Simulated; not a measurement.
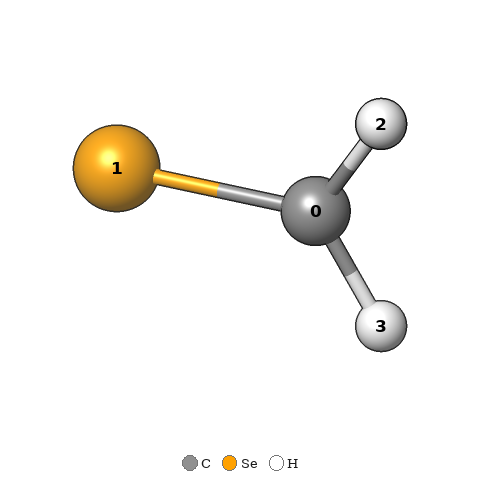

The picture shows the input geometry. Atoms are numbered from 0, in the order of the input.

The calculation was set up as follows.

```yaml
crystal:
  periodic: [false, false, false]
  atoms:
    - {symbol: C, position_ang: [-0.115632, -0.042483, -0.073025]}
    - {symbol: Se, position_ang: [1.399181, 0.278124, 0.722295]}
    - {symbol: H, position_ang: [-0.564581, -1.032773, -0.072147]}
    - {symbol: H, position_ang: [-0.663369, 0.736832, -0.597321]}
basis:
  gaussian: {orbitals: "6-31G*"}
hamiltonian: {xc: {name: revPBE}}
md: {timestep: 1 fs, n_steps: 30, ensemble: nvt_langevin, temperature: 1500, initial_velocities: maxwell_boltzmann, friction: 0.01, seed: 732}
```

It was started with:

```sh
dft run in.yaml --threads 4 --pin off --events-out ev --progress --plain --max-ram 10444MiB
```

Output (its end):

```
mean field -66404.48981219 eV, -2440.3199900182 hartree, gradient 1.9e-5 eV, S^2 0.000000; 2 other end points of the search recorded, 0 dependent functions left out
the calculation of the forces begins
reference -66404.48983902 eV, -2440.3199910041 hartree; 21, 21 occupied and 33, 33 virtual orbitals, 623 factors
md step    30: t =    30.00 fs  T =   815.6 K  F+E_penalty+E_count = -66404.48981219 eV  E_kin = 0.421700 eV  (55 SCF iters)
Total energy: -66404.48983902 eV, -2440.3199910041 hartree
Atom 0 at    -0.075023     0.254739    -0.199883 Å, force     1.260487    -1.257418     0.361424 eV/Å
Atom 1 at     1.447531     0.216491     0.741837 Å, force    -0.460786     0.246184    -0.099167 eV/Å
Atom 2 at    -0.647508    -0.677565    -0.267180 Å, force    -0.409279     0.163438     0.104271 eV/Å
Atom 3 at    -0.293294     1.030781    -0.906064 Å, force    -0.390423     0.847796    -0.366528 eV/Å
Dipole moment:    -0.272990    -0.019447    -0.220844 e Å
```

The calculation finished and met its thresholds.

Time and hardware: a run of the calculation behind this (4 atoms in its input) took 9 s of wall time on 4 threads of Arm Neoverse V1. The host was shared with other jobs. The program was a development build.
